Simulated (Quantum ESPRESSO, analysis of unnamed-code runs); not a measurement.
# BN (P6_3/mmc):V_B (−1), vertical and relaxed excitation energies (Quantum ESPRESSO), part 2 of 2

What does it cost to excite V_B (−1) in BN (P6_3/mmc), and how much of it does the lattice take up? Model: a cell of 96 host atoms with 1 B taken out.

Quantum ESPRESSO 7.5; Quantum ESPRESSO plane-wave DFT, PBEsol, GBRV 1.5 PBEsol potentials; Delta-SCF excited state of a defect supercell.

So far: The structure; Relaxation of the ground state.

## (3) Relaxation with one electron moved

Level of this step: Quantum ESPRESSO plane-wave DFT, PBEsol, GBRV 1.5 PBEsol potentials; Delta-SCF by typed occupations, relaxation of all atoms (Quantum ESPRESSO).

With occupations typed band by band, the forces are those of the excited state. The program orders bands by energy in each iteration, so the occupations follow the order, not the orbital.

One spin-down electron is taken from bands 189 to 190, in equal parts and put into bands 191 to 192, in equal parts; the levels lie 1.47 eV apart.

pw.in reads:

```
&CONTROL
  calculation = 'relax'
  prefix = 'pwscf'
  outdir = './tmp'
  pseudo_dir = './pseudo'
  tprnfor = .true.
  disk_io = 'low'
  nstep = 90
  forc_conv_thr = 0.00047
  etot_conv_thr = 0.0001
/
&SYSTEM
  ibrav = 0
  A = 8.67411083
  nat = 95
  ntyp = 2
  ecutwfc = 45
  ecutrho = 360
  nbnd = 200
  occupations = 'from_input'
  nspin = 2
  starting_magnetization(1) = 0.1667
  starting_magnetization(2) = 0.1
  tot_charge = -1
  nosym = .true.
/
&ELECTRONS
  conv_thr = 1d-07
  electron_maxstep = 140
  mixing_beta = 0.25
  startingpot = 'file'
  startingwfc = 'file'
/
&IONS
  ion_dynamics = 'bfgs'
/
ATOMIC_SPECIES
B     10.8100 b_pbesol_v1.4.uspp.F.UPF
N     14.0070 n_pbesol_v1.2.uspp.F.UPF
CELL_PARAMETERS alat
   0.8660253653    0.5000000674    0.0000000000
  -0.8660253653    0.5000000674    0.0000000000
   0.0000000000    0.0000000000    1.5358346534
ATOMIC_POSITIONS alat
B     -0.2892209839    0.1666281227    0.1993281565
B     -0.0005815854    0.1666087613    0.1992612846
[... 33 atom lines left out ...]
N     -0.1447012806    0.4094708014    0.5755007630
[... 16 atom lines left out ...]
B      0.5786174332    0.3311412983    0.5755496325
[... 22 atom lines left out ...]
B      0.1413783314    0.5824819308    0.5756379423
B     -0.0021777863    0.8310197860    0.5757029695
[... 3 atom lines left out ...]
N     -0.2951635496    0.6698711630    0.5748971735
N      0.0055046034    0.6697207053    0.5754924698
[... 12 atom lines left out ...]
N      0.2882786313    0.6665925812    1.3435615336
K_POINTS gamma
OCCUPATIONS
1 1 1 1 1 1 1 1 1 1
1 1 1 1 1 1 1 1 1 1
1 1 1 1 1 1 1 1 1 1
1 1 1 1 1 1 1 1 1 1
1 1 1 1 1 1 1 1 1 1
1 1 1 1 1 1 1 1 1 1
1 1 1 1 1 1 1 1 1 1
1 1 1 1 1 1 1 1 1 1
1 1 1 1 1 1 1 1 1 1
1 1 1 1 1 1 1 1 1 1
1 1 1 1 1 1 1 1 1 1
1 1 1 1 1 1 1 1 1 1
1 1 1 1 1 1 1 1 1 1
1 1 1 1 1 1 1 1 1 1
1 1 1 1 1 1 1 1 1 1
1 1 1 1 1 1 1 1 1 1
1 1 1 1 1 1 1 1 1 1
1 1 1 1 1 1 1 1 1 1
1 1 1 1 1 1 1 1 1 1
1 1 0 0 0 0 0 0 0 0

1 1 1 1 1 1 1 1 1 1
1 1 1 1 1 1 1 1 1 1
1 1 1 1 1 1 1 1 1 1
1 1 1 1 1 1 1 1 1 1
1 1 1 1 1 1 1 1 1 1
1 1 1 1 1 1 1 1 1 1
1 1 1 1 1 1 1 1 1 1
1 1 1 1 1 1 1 1 1 1
1 1 1 1 1 1 1 1 1 1
1 1 1 1 1 1 1 1 1 1
1 1 1 1 1 1 1 1 1 1
1 1 1 1 1 1 1 1 1 1
1 1 1 1 1 1 1 1 1 1
1 1 1 1 1 1 1 1 1 1
1 1 1 1 1 1 1 1 1 1
1 1 1 1 1 1 1 1 1 1
1 1 1 1 1 1 1 1 1 1
1 1 1 1 1 1 1 1 1 1
1 1 1 1 1 1 1 1 0.5 0.5
0.5 0.5 0 0 0 0 0 0 0 0
```

Command:

```bash
$ OMP_NUM_THREADS=1 mpirun -n 4 pw.x -in pw.in > pw.out
```

Output:

```text
[shortened: banners, details of potentials and solvers, and blank lines are left out]
[banner, memory and clock lines left out]
     gamma-point specific algorithms are used
     one sub-group per band group will be used
     bravais-lattice index     =            0
     lattice parameter (alat)  =      16.3917  a.u.
     unit-cell volume          =    5857.9631 (a.u.)^3
     number of atoms/cell      =           95
     number of atomic types    =            2
     number of electrons       =       382.00
     number of Kohn-Sham states=          200
     kinetic-energy cutoff     =      45.0000  Ry
     charge density cutoff     =     360.0000  Ry
     scf convergence threshold =      1.0E-07
     mixing beta               =       0.2500
     number of iterations used =            8  plain     mixing
     energy convergence thresh.=      1.0E-04
     force convergence thresh. =      4.7E-04
     Exchange-correlation= SLA  PW   PSX  PSC
                           (   1   4  10   8   0   0   0)
     nstep                     =           90
     crystal axes: (cart. coord. in units of alat)
               a(1) = (   0.866025   0.500000   0.000000 )
               a(2) = (  -0.866025   0.500000   0.000000 )
               a(3) = (   0.000000   0.000000   1.535835 )
     PseudoPot. # 1 for B  read from file:
     b_pbesol_v1.4.uspp.F.UPF
     Pseudo is Ultrasoft + core correction, Zval =  3.0
     PseudoPot. # 2 for N  read from file:
     n_pbesol_v1.2.uspp.F.UPF
     Pseudo is Ultrasoft + core correction, Zval =  5.0
     atomic species   valence    mass     pseudopotential
     B                 3.00    10.81000     B ( 1.00)
     N                 5.00    14.00700     N ( 1.00)
     Starting magnetic structure
     atomic species   magnetization
     B               0.167
     N               0.100
     No symmetry found
     site n.     atom                  positions (alat units)
         1        B      tau(   1) = (  -0.2892210   0.1666281   0.1993282  )
[...]
number of k points=     1
                       cart. coord. in units 2pi/alat
        k(    1) = (   0.0000000   0.0000000   0.0000000), wk =   1.0000000
     Dense  grid:   337883 G-vectors     FFT dimensions: ( 100, 100, 160)
     Smooth grid:   119325 G-vectors     FFT dimensions: (  72,  72, 108)
     Occupations read from input
      Spin-up
        1.0000   1.0000   1.0000   1.0000   1.0000   1.0000   1.0000   1.0000
[...]
Spin-down
        1.0000   1.0000   1.0000   1.0000   1.0000   1.0000   1.0000   1.0000
[...]
Generating pointlists ...
     new r_m :   0.0666 (alat units)  1.0917 (a.u.) for type    1
     new r_m :   0.0666 (alat units)  1.0917 (a.u.) for type    2
[...]
-13.6097 -13.2294 -13.2166 -12.3241 -12.0818 -12.0796 -12.0795 -12.0745
[...]
k = 0.0000 0.0000 0.0000 ( 14940 PWs)   bands (ev):
   -13.6096 -13.2289 -13.2150 -12.2432 -12.0816 -12.0795 -12.0793 -12.0744
[...]
highest occupied, lowest unoccupied level (ev):     7.2485    8.4731
!    total energy              =   -1271.08234085 Ry
     estimated scf accuracy    <       0.00000007 Ry
[...]
total magnetization       =     2.00 Bohr mag/cell
     absolute magnetization    =     2.15 Bohr mag/cell
     convergence has been achieved in  12 iterations
     Forces acting on atoms (cartesian axes, Ry/au):
     atom    1 type  1   force =     0.00003854    0.00009165   -0.00054274
[...]
Total force =     0.077944     Total SCF correction =     0.000668
[...]
number of scf cycles    =   1
     number of bfgs steps    =   0
     energy             new  =   -1271.0823408506 Ry
     new trust radius        =       0.0276508051 bohr
[...]
ATOMIC_POSITIONS (alat)
B               -0.2892186326        0.1666337141        0.1992950459
[...]
Self-consistent Calculation
[...]
k = 0.0000 0.0000 0.0000 ( 14940 PWs)   bands (ev):
[...]
k = 0.0000 0.0000 0.0000 ( 14940 PWs)   bands (ev):
[...]
highest occupied, lowest unoccupied level (ev):     7.1527    8.4724
!    total energy              =   -1271.08535170 Ry
[...]
convergence has been achieved in   8 iterations
     Forces acting on atoms (cartesian axes, Ry/au):
[...]
Total force =     0.003021     Total SCF correction =     0.000025
[...]
number of scf cycles    =   6
     number of bfgs steps    =   5
     energy             old  =   -1271.0853366789 Ry
     energy             new  =   -1271.0853517010 Ry
     CASE: energy            _new < energy            _old
     new trust radius        =       0.0008772886 bohr
[...]
ATOMIC_POSITIONS (alat)
[...]
Self-consistent Calculation
[...]
k = 0.0000 0.0000 0.0000 ( 14940 PWs)   bands (ev):
   -13.6111 -13.2297 -13.2171 -12.3292 -12.0832 -12.0809 -12.0809 -12.0758
[...]
k = 0.0000 0.0000 0.0000 ( 14940 PWs)   bands (ev):
   -13.6110 -13.2293 -13.2155 -12.2469 -12.0830 -12.0808 -12.0808 -12.0757
[...]
highest occupied, lowest unoccupied level (ev):     7.1514    8.4723
!    total energy              =   -1271.08535557 Ry
[...]
convergence has been achieved in   6 iterations
     Forces acting on atoms (cartesian axes, Ry/au):
     atom    1 type  1   force =     0.00002012    0.00008455   -0.00006129
[...]
Total force =     0.001809     Total SCF correction =     0.000042
[...]
bfgs converged in   7 scf cycles and   6 bfgs steps
[...]
End of BFGS Geometry Optimization
     Final energy             =   -1271.0853555734 Ry
[...]
ATOMIC_POSITIONS (alat)
B               -0.2892193523        0.1666402862        0.1991855983
```

Step by step:

| step | energy less that of the first step (eV) |
| --- | --- |
| 0 | 0.0000 |
| 1 | -0.0300 |
| 2 | -0.0367 |
| 3 | -0.0391 |
| 4 | -0.0408 |
| 5 | -0.0410 |
| 6 | -0.0410 |

The atoms that moved most (Å):

| atom | dx | dy | dz | length |
| --- | --- | --- | --- | --- |
| B6 | -0.013 | -0.012 | 0.000 | 0.018 |
| B29 | 0.012 | -0.013 | -0.001 | 0.018 |
| B76 | 0.005 | 0.017 | 0.000 | 0.018 |
| B77 | 0.017 | -0.004 | 0.000 | 0.018 |
| B53 | -0.017 | -0.005 | 0.000 | 0.018 |
| B30 | -0.004 | 0.017 | -0.001 | 0.018 |
| N10 | -0.002 | -0.011 | 0.001 | 0.011 |
| N34 | 0.008 | 0.007 | 0.000 | 0.011 |

First to last step the energy falls by 0.041 eV; the largest move, 0.018 Å, is that of B6 and 5 other atoms alike.

## (4) Single points along the line

The straight line between the two minima reduces the change of structure to one coordinate; points past both ends test how harmonic the wells are.

R(λ) = R₀ + λ (R₁ − R₀), centre of mass held: λ = 0 is the minimum of the ground state, λ = 1 that of the excited state. One of the runs, excited state at λ = 0:

pw.in: that of step 3 with these lines changed.

```diff
@@ -1,3 +1,3 @@
 &CONTROL
-  calculation = 'relax'
+  calculation = 'scf'
   prefix = 'pwscf'
@@ -7,5 +7,2 @@
   disk_io = 'low'
-  nstep = 90
-  forc_conv_thr = 0.00047
-  etot_conv_thr = 0.0001
 /
@@ -32,5 +29,2 @@
   startingwfc = 'file'
-/
-&IONS
-  ion_dynamics = 'bfgs'
 /
```

Output:

```text
[shortened: banners, details of potentials and solvers, and blank lines are left out]
[banner, memory and clock lines left out]
     gamma-point specific algorithms are used
     one sub-group per band group will be used
     bravais-lattice index     =            0
     lattice parameter (alat)  =      16.3917  a.u.
     unit-cell volume          =    5857.9631 (a.u.)^3
     number of atoms/cell      =           95
     number of atomic types    =            2
     number of electrons       =       382.00
     number of Kohn-Sham states=          200
     kinetic-energy cutoff     =      45.0000  Ry
     charge density cutoff     =     360.0000  Ry
     scf convergence threshold =      1.0E-07
     mixing beta               =       0.2500
     number of iterations used =            8  plain     mixing
     Exchange-correlation= SLA  PW   PSX  PSC
                           (   1   4  10   8   0   0   0)
     crystal axes: (cart. coord. in units of alat)
[...]
total energy              =   -1271.08232206 Ry
     estimated scf accuracy    <       0.05098455 Ry
     total magnetization       =     2.00 Bohr mag/cell
[...]
iteration #  9     ecut=    45.00 Ry     beta= 0.25
[...]
k = 0.0000 0.0000 0.0000 ( 14940 PWs)   bands (ev):
   -13.6098 -13.2294 -13.2166 -12.3243 -12.0819 -12.0797 -12.0795 -12.0746
[...]
k = 0.0000 0.0000 0.0000 ( 14940 PWs)   bands (ev):
   -13.6096 -13.2289 -13.2150 -12.2432 -12.0817 -12.0795 -12.0794 -12.0745
[...]
highest occupied, lowest unoccupied level (ev):     7.2489    8.4731
!    total energy              =   -1271.08234089 Ry
     estimated scf accuracy    <       0.00000005 Ry
[...]
total magnetization       =     2.00 Bohr mag/cell
     absolute magnetization    =     2.15 Bohr mag/cell
     convergence has been achieved in   9 iterations
     Forces acting on atoms (cartesian axes, Ry/au):
     atom    1 type  1   force =     0.00003924    0.00009736   -0.00054381
[...]
Total force =     0.077951     Total SCF correction =     0.000548
```

Energies over each state's relaxed minimum (eV):

| λ | Q (amu½ Å) | excited state | ground state |
| --- | --- | --- | --- |
| -0.4 | -0.075 | 0.0812 | 0.0068 |
| 0 | 0.000 | 0.0410 | 0.0000 |
| 0.5 | 0.094 | 0.0100 | 0.0110 |
| 1 | 0.188 | 0.0000 | 0.0433 |
| 1.4 | 0.263 | 0.0069 | 0.0842 |

## (5) Configuration-coordinate diagram

Each curve is fitted by a parabola E = ½ Ω² Q² through its minimum; S = relaxation energy / ħΩ.

ΔQ = 0.188 amu½ Å, ΔR = 0.055 Å, modal mass 11.7 amu.

| state | ħΩ (meV) | relaxation energy (eV) | S | largest miss (meV) |
| --- | --- | --- | --- | --- |
| excited state | 98.9 | 0.041 | 0.41 | 0.3 |
| ground state | 100.9 | 0.043 | 0.43 | 0.2 |

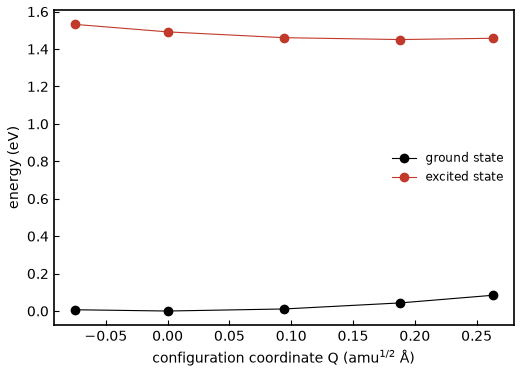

The computed points of both states, on one scale.

## (6) What came out

```yaml
relaxed_excitation_energy_pbesol: 1.45 eV
vertical_energy_up: 1.49 eV
vertical_energy_down: 1.41 eV
delta_q: 0.19 amu½ Å
huang_rhys_factor_on_the_line_ground_state: 0.4
```

In words: The relaxed excitation costs 1.45 eV, with vertical energies of 1.49 eV up and 1.41 eV down. From the minimum of the ground state to that of the excited state the largest moves are about 0.02 Å, by 6 B atoms, 2.5 Å from the defect's centre. The vertical energy up is 0.02 eV above the difference of the two Kohn–Sham levels. Both levels gather near the centre or stand apart from the bands in the table of levels, so this is read as a transition between defect levels. The occupation is shared over close levels; a relaxation onto one of them, such as a Jahn–Teller distortion, wasn't tried, so ΔQ and S leave it out. No dipole was computed. Other multiplets of this configuration, such as singlets, are out of reach. Limits: one start from small random displacements, which can miss a deeper distorted minimum; one cell of 95 atoms at the zone centre, images 8.7 Å apart; that one point can miss the host's band edges, so a level near an edge may be bound by the sampling alone; PBEsol makes the gap too small and tends to spread out bound carriers.

[Logs are printed without paths, hosts, clocks, repeated set-up lines and the standing remarks that a program may print on its own settings, such as how far it seeks lower states.]

[Hosts, paths, dates, database ids (printed as entryN), source tags and the programs' standing remarks are cut or masked in the printed files.]
